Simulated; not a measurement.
**Single-point calculation of Ca$_{3}$GeO**

System: Ca$_{3}$GeO (Pm-3m, 5 atoms in the cell).
Method: DFT PBE+D3(BJ), scalar-relativistic, plane waves, PAW, no spin polarisation.

Figures and captions count atoms from 1; the log counts them from 0 in places.

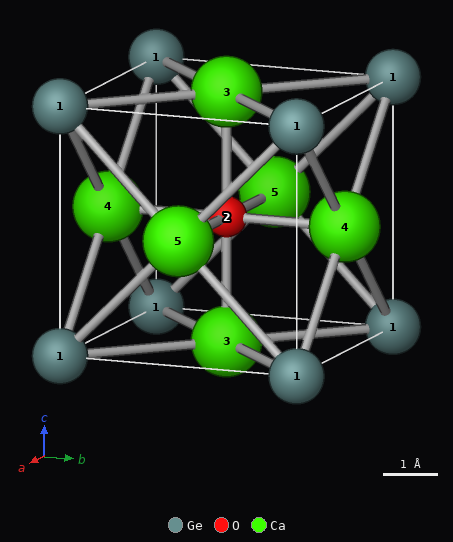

*The structure (ball-and-stick view of the cell of the calculation, seen slightly off an axis; atoms are numbered from 1 in the order of the input).*

Input
```yaml
crystal:
  lattice:
    - [4.8, 0.0, 0.0]
    - [0.0, 4.8, 0.0]
    - [0.0, 0.0, 4.8]
  atoms:
    - { symbol: Ge, position: [0.0, 0.0, 0.0] }
    - { symbol: O, position: [0.5, 0.5, 0.5] }
    - { symbol: Ca, position: [0.5, 0.5, 0.0] }
    - { symbol: Ca, position: [0.5, 0.0, 0.5] }
    - { symbol: Ca, position: [0.0, 0.5, 0.5] }
basis:
  ecutwfc: 420
kpoints:
  mp_grid: { grid: [4, 4, 4] }
hamiltonian:
  xc: pbe
  dispersion: d3bj
scf:
  occupations: { method: gaussian, width: 0.05 }
output:
  forces: true
  stress: true
  eigenvalues: true
```

Launch command:
```bash
dft run input.yaml --threads 2 --pin off --max-ram 5120MiB --backend cpu --events-out ev --progress --plain --runs-dir out
```

The program's output
```
Engine: dft, aarch64-unknown-linux-gnu
Pseudopotentials: kind: paw
Pseudopotential: Ge, paw, valence charge 14, recommended cutoff 420 eV (normal), Ge.paw
Pseudopotential: O, paw, valence charge 6, recommended cutoff 420 eV (normal), O.paw
Pseudopotential: Ca, paw, valence charge 10, recommended cutoff 420 eV (normal), Ca.paw
Functional definition: PBE
  parameter kappa = 0.804
  parameter beta = 0.06672455060314922
  exchange = pbe_x(kappa = kappa, mu = beta*pi^2/3)
  correlation = pbe_c(beta = beta)
Crystal: 5 atoms, lattice volume = 110.592 Å³
Basis set: ecut = 420 eV, 2109 PW (Γ), exchange–correlation on 72×72×72 points (8 copies of the dense FFT grid, shifted against one another)
Bands: 30, of which v1, the nominal top of the filled ones, is band 25 counted from 1 (24 counted from 0)
Symmetry: 48 space group operations
Space group: Pm-3m (ITA 221), of the structure as read, at distance tolerance 4.8e-5 Å
k-points: 10 of 64
Non-local potential: Ge, projectors of the file, l = 0: 2, l = 1: 2, l = 2: 3, l = 3: 1
Non-local potential: O, projectors of the file, l = 0: 2, l = 1: 2, l = 2: 1
Non-local potential: Ca, projectors of the file, l = 0: 3, l = 1: 2, l = 2: 2
PAW form: soft (Blöchl's): semilocal exchange-correlation on the pseudo side does not see the compensation charge
PAW one-centre angular grid: Ge, 590 points (default); XC on 64 Gauss nodes
PAW one-centre angular grid: O, 110 points (default); XC on 64 Gauss nodes
PAW one-centre angular grid: Ca, 110 points (default); XC on 64 Gauss nodes
Initial density: superposition of atomic densities (neutral atoms: chi_scale 0, normalization atom), corrected by the library's trained network
Initial wavefunctions: pseudopotential atomic-orbital guess
Functional: x = pbe(κ = 0.804, μ = 0.2195149727645171), c = pbe(β = 0.06672455060314922)
SCF iter   1: F=—  HF=-10319.703060 eV  |F-HF|=—  |Δ(HF+E_count)|=         —  Δρ=9.37e-4  dr2=2.56e-3  ethr=1.77e-3  ⟨swp⟩=8.0  Hψ=1427  notcnv=0
preconditioner: auto → Resta (q_TF=auto, 2.390 Å⁻¹)  ε∞=6.6  [insulator: Δε(μ)=0.051 eV  Ē_g=5.585 eV  σ=0.050 eV  W_gap=0.52  n_scr=26 (ndim 8)  ℏωp=13.2 eV  f_vac=0.000  D(μ)=1.32/eV (n_scr^D=6)  ε∞_Penn≈6.6]
SCF iter   2: F=—  HF=-10319.703407 eV  |F-HF|=—  |Δ(HF+E_count)|=   3.46e-4  Δρ=4.45e-4  dr2=5.00e-4  ethr=5.12e-6  ⟨swp⟩=2.4  Hψ=545  notcnv=0
preconditioner: auto → Kerker (q_TF=auto, 2.390 Å⁻¹)  [metal: Δε(μ)=0.040 eV  Ē_g=5.585 eV  σ=0.050 eV  W_gap=0.42  n_scr=26 (ndim 8)  ℏωp=13.2 eV  f_vac=0.000  D(μ)=1.46/eV (n_scr^D=6)]
SCF iter   3: F=—  HF=-10319.703413 eV  |F-HF|=—  |Δ(HF+E_count)|=   5.86e-6  Δρ=2.81e-4  dr2=1.03e-4  ethr=1.00e-6  ⟨swp⟩=2.7  Hψ=466  notcnv=0
SCF iter   4: F=—  HF=-10319.703403 eV  |F-HF|=—  |Δ(HF+E_count)|=   9.41e-6  Δρ=1.80e-4  dr2=5.43e-5  ethr=2.06e-7  ⟨swp⟩=2.0  Hψ=513  notcnv=0
SCF iter   5: F=—  HF=-10319.703388 eV  |F-HF|=—  |Δ(HF+E_count)|=   1.50e-5  Δρ=5.66e-5  dr2=4.54e-6  ethr=1.09e-7  ⟨swp⟩=2.0  Hψ=504  notcnv=0
SCF iter   6: F=—  HF=-10319.703389 eV  |F-HF|=—  |Δ(HF+E_count)|=   4.56e-7  Δρ=1.53e-5  dr2=3.17e-7  ethr=9.08e-9  ⟨swp⟩=2.0  Hψ=511  notcnv=0
SCF iter   7: F=—  HF=-10319.703389 eV  |F-HF|=—  |Δ(HF+E_count)|=   1.99e-8  Δρ=1.13e-5  dr2=1.26e-7  ethr=2.00e-10  ⟨swp⟩=7.5  Hψ=1169  notcnv=0
SCF iter   8: F=-10319.703389 eV  HF=-10319.703389 eV  |F-HF|=4.78e-10  |Δ(HF+E_count)|=   1.57e-9  Δρ=2.49e-6  dr2=7.20e-9  ethr=2.00e-10  ⟨swp⟩=4.0  Hψ=898  notcnv=0
SCF 1 converged in 8 iterations: F = -10319.703389 eV  dr2 = 7.20e-9
  greatest PAW one-centre occupation: 0.998 electrons in one spin orbital (limit 2), on the Ge atom at site 0 (counted from 0), in its partial waves of l = 2
```

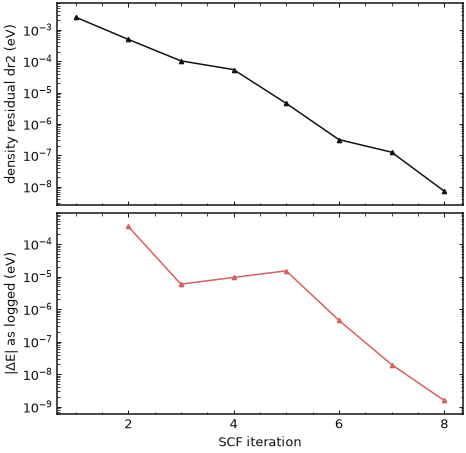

*Convergence of the self-consistent field: density residual dr2 and size of the energy change against the SCF iteration.*

The residual falls at every step.

```
SCF converged after 8 iterations
Free energy (F): -10319.703389 eV
Harris-Foulkes:  -10319.703389 eV  (|F-HF|=4.78e-10)
Internal energy: -10319.701504 eV  (E = F + TS)
E sigma→0 (E₀):  -10319.702446 eV
Entropy (-TS):   -0.001885 eV (-0.377 meV/atom)
Fermi energy:    8.649472 eV
--- Per-component energies (eV) ---
  E_band       = -547.734884
  E_kinetic    = 1121.590944
  E_local      = -4900.122994  (includes V_loc(G=0)·N_el)
  E_nonlocal   = 656.421681
  E_hartree    = 1895.532795
  E_xc         = -562.667830
  E_vxc        = -674.499231  (∫ρ·V_xc dr)
  E_paw        = -4752.809658  (= ΣΔE_a)
  E_vpaw       = -542.192910  (= ΣTr[D̂ρ^β])
  E_aug_tail   = 0.002660  (compensation charges beyond the density's cutoff)
  E_ewald      = -3776.208235
  E_disp       = -1.440866  (pairwise vdW)
  E_smearing   = -0.001885  (= −TS)
  E_closure    = -0.000000  (closes the sum)
  Σ components = -10319.703389   (vs F -10319.703389, Δ=0.00e0)
--- Forces (eV/Å), atoms counted from 1 ---
  atom   1  Ge    -0.00000000    -0.00000000     0.00000000
  atom   2  O      0.00000000    -0.00000000     0.00000000
  atom   3  Ca     0.00000000    -0.00000000     0.00000000
  atom   4  Ca     0.00000000    -0.00000000     0.00000000
  atom   5  Ca     0.00000000    -0.00000000     0.00000000
  max |Σ_I F_I| component: 1.49e-28 eV/Å
--- Stress (GPa, compression-positive) ---
       -4.287284      -0.000000       0.000000
       -0.000000      -4.287284       0.000000
        0.000000       0.000000      -4.287284
  P = ⅓ Tr σ = -4.2873 GPa (-42.873 kbar)
--- Band table (eV; the first three rows and the last of 10) ---
  k-point 0: bands = ["-32.8573", "-32.7666", "-32.7666", "-14.9049", "-14.9049", "-14.9049", "-14.9022", "-14.9022", "-14.0707", "-14.0707", "-14.0707", "-13.8103", "-13.8103", "-13.8103", "-13.6821", "-13.6821", "-13.6821", "-10.3273", "0.6313", "4.4257", "4.4257", "4.4257", "8.6254", "8.6254", "8.6254", "8.6610", "8.6610", "9.3777", "9.3777", "9.3777"]
  k-point 1: bands = ["-32.8456", "-32.7779", "-32.7665", "-14.9065", "-14.9065", "-14.9049", "-14.9031", "-14.9019", "-14.0698", "-14.0384", "-14.0384", "-13.8217", "-13.8217", "-13.8133", "-13.7896", "-13.7019", "-13.7019", "-10.1338", "0.8241", "3.9790", "4.3692", "4.3692", "6.5796", "8.0657", "8.0657", "9.0982", "9.5720", "9.5744", "10.3812", "10.3812"]
  k-point 2: bands = ["-32.8270", "-32.7961", "-32.7664", "-14.9080", "-14.9080", "-14.9049", "-14.9041", "-14.9015", "-14.0623", "-13.9950", "-13.9950", "-13.8956", "-13.8461", "-13.8461", "-13.8163", "-13.7198", "-13.7198", "-9.9455", "1.0441", "3.6014", "4.3149", "4.3149", "5.5961", "7.7834", "7.7834", "9.7518", "9.8504", "10.6331", "11.0293", "11.3580"]
  k-point 9: bands = ["-32.7955", "-32.7955", "-32.7955", "-14.9051", "-14.9051", "-14.9051", "-14.9012", "-14.9012", "-14.6829", "-14.0143", "-14.0143", "-14.0143", "-13.6892", "-13.6892", "-13.6892", "-13.6687", "-13.6687", "-9.3469", "1.3287", "3.2223", "3.2223", "3.2223", "7.1368", "7.1368", "7.1368", "9.6742", "9.6742", "9.6742", "11.2802", "11.2802"]
```

Results in brief

```json
{"quantity": "outcome", "value": "converged"}
{"quantity": "space group (tolerance 0.01 Å)", "value": "Pm-3m (221)"}
{"quantity": "electrons treated", "value": "50"}
{"quantity": "free energy", "value": "−10319.7034 eV"}
{"quantity": "Fermi energy", "value": "8.649 eV"}
{"quantity": "gap on the k-point mesh", "value": "0.04 eV"}
{"quantity": "pressure", "value": "−4.29 GPa"}
{"quantity": "largest force (length of the vector)", "value": "under 0.001 eV/Å"}
{"quantity": "hardware", "value": "2 threads of Arm Neoverse V1, 24 GiB of memory available, shared host"}
{"quantity": "wall time", "value": "1.5 s (CPU time 2.9 s)"}
{"quantity": "peak memory", "value": "0.36 GiB"}
```
